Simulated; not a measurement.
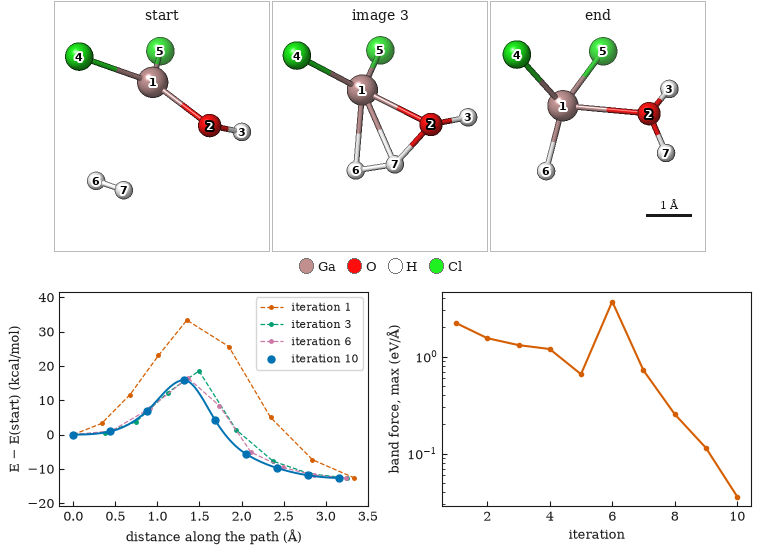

A search for the minimum-energy path of GaH3OCl2, made up at the start of GaHOCl₂ and H$_{2}$ by the nudged elastic band. Images are numbered from 0 (start) to 8 (end). The plot follows the band through its iterations. A ball-and-stick model, seen face on.

These are results of RKS PBE-D4/def2-SVP, not measurements. Run with 7 movable images; climbing image; force threshold 0.05 eV/Å; iteration limit 60; starting path through a guess of the saddle point.

**Judge this run.**

The result is final at these settings. The band converged in 10 iterations. The largest component of the band force went from 2.2 to 0.036 eV/Å. The climbing image converged on the top of the path. Its vibrational analysis gives one imaginary mode (1029i cm⁻¹), as a transition state must have. The first iteration put the highest image at 33.4 kcal/mol. The highest point, image 3, lies 15.9 kcal/mol above the start and 28.5 kcal/mol above the end; the end is at −12.6 kcal/mol relative to the start.

Limits of the set-up: the start holds two separate molecules, 2.6 Å apart at their closest, whose relative position is a soft coordinate.

Wall times: PBE-D4/def2-SVP vibrational analysis, 43 s; PBE-D4/def2-SVP path search (7 atoms), 2 min. They ran on 2 threads of Arm Neoverse V1. The times give a sense of scale, and aren't a controlled comparison. The hosts were shared, and the program was a development build.
